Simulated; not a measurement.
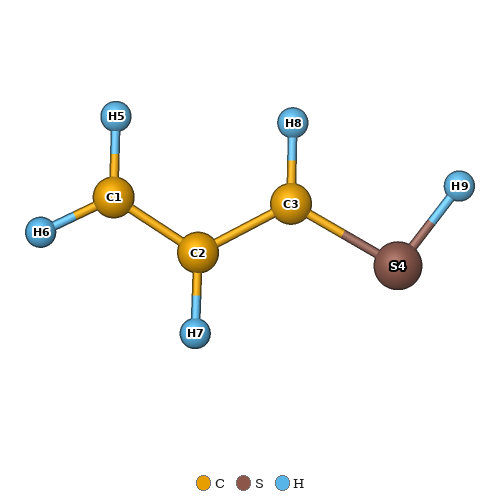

The system is C3H5S, SMILES C=C[CH+]S, charge +1; the picture shows the reference structure. 
- First axis: dihedral H5–C1–C2–C3. Second axis: dihedral C1–C2–C3–S4.
- Nothing is relaxed (all other coordinates rigid).
- The scan uses a 10 × 10 grid; 60 points were computed and 40 follow by symmetry.
- Points are written as (first, second).
- Energies: kJ/mol, counted from the lowest grid point.
- Energies and slopes of some neighbouring points disagree (a jump in structure or state, or too coarse a mesh). The dihedral twists a double bond; near 90° a spin-restricted reference is unreliable.
- The calculation used RKS PBE0-D4/def2-TZVP.

Its coordinates:

```xyz
9

C    -0.8061    1.3395   -0.4338
C    -0.1277    0.5617    0.4376
C     0.3442   -0.6937    0.0094
S     1.1843   -1.7088    1.0117
H    -0.9949    1.0190   -1.4538
H    -1.1852    2.3126   -0.1417
H     0.0575    0.8888    1.4558
H     0.1518   -1.0091   -1.0130
H     1.3761   -2.7099    0.1278
```

Range: dihedral H5–C1–C2–C3 from −180 to 144°; dihedral C1–C2–C3–S4 from −180 to 144°.

> Predict the map.

The lowest grid point is at (0°, −180°). The same energy is found at (−180°, −180°). Some other grid points that lie below all their computed neighbours, which need not make them true minima: (0°, 0°) (24 kJ/mol higher); (−180°, 0°) (24 kJ/mol higher). The highest grid point, (−72°, −72°), lies 329 kJ/mol above the lowest.

| dihedral C1–C2–C3–S4 ↓, dihedral H5–C1–C2–C3 → | −180 | −144 | −108 | −72 | −36 | 0 | 36 | 72 | 108 | 144 |
| --- | --- | --- | --- | --- | --- | --- | --- | --- | --- | --- |
| 144 | 25 | 63 | 197 | 246 | 91 | 25 | 63 | 197 | 246 | 91 |
| 108 | 71 | 122 | 277 | 327 | 141 | 71 | 121 | 276 | 327 | 141 |
| 72 | 65 | 137 | 329 | 280 | 117 | 65 | 137 | 329 | 280 | 118 |
| 36 | 29 | 81 | 226 | 223 | 82 | 29 | 81 | 227 | 223 | 82 |
| 0 | 24 | 67 | 192 | 192 | 67 | 24 | 67 | 192 | 192 | 67 |
| −36 | 29 | 82 | 223 | 227 | 81 | 29 | 82 | 223 | 226 | 81 |
| −72 | 65 | 118 | 280 | 329 | 137 | 65 | 117 | 280 | 329 | 137 |
| −108 | 71 | 141 | 327 | 276 | 121 | 71 | 141 | 327 | 277 | 122 |
| −144 | 25 | 91 | 246 | 197 | 63 | 25 | 91 | 246 | 197 | 63 |
| −180 | 0 | 50 | 187 | 187 | 50 | 0 | 50 | 187 | 187 | 50 |

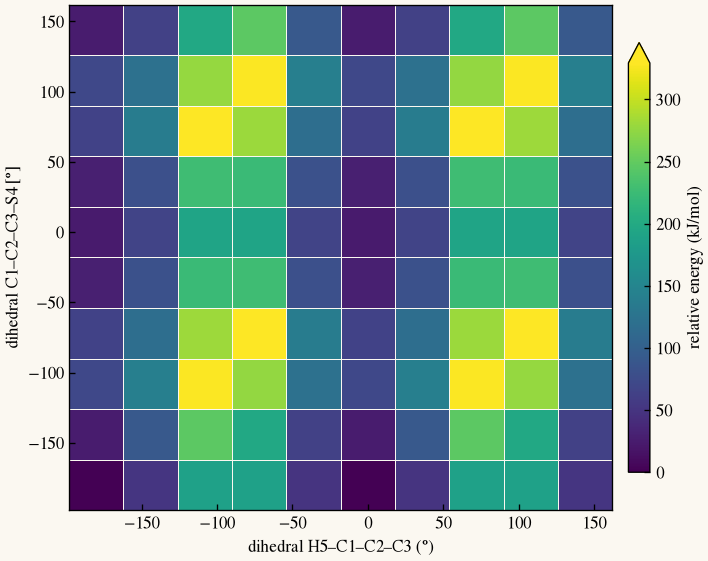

The picture shows one coloured cell a grid point, one colour for all values above the top of the scale.

Each point was launched as `dft run input.yaml --threads 1 --pin off --max-ram 2560MiB --backend cpu --events-out ev --progress --plain --runs-dir out`. Time for the 60 points that were run: 11 min on 1 thread of Arm Neoverse N1, on a shared host.
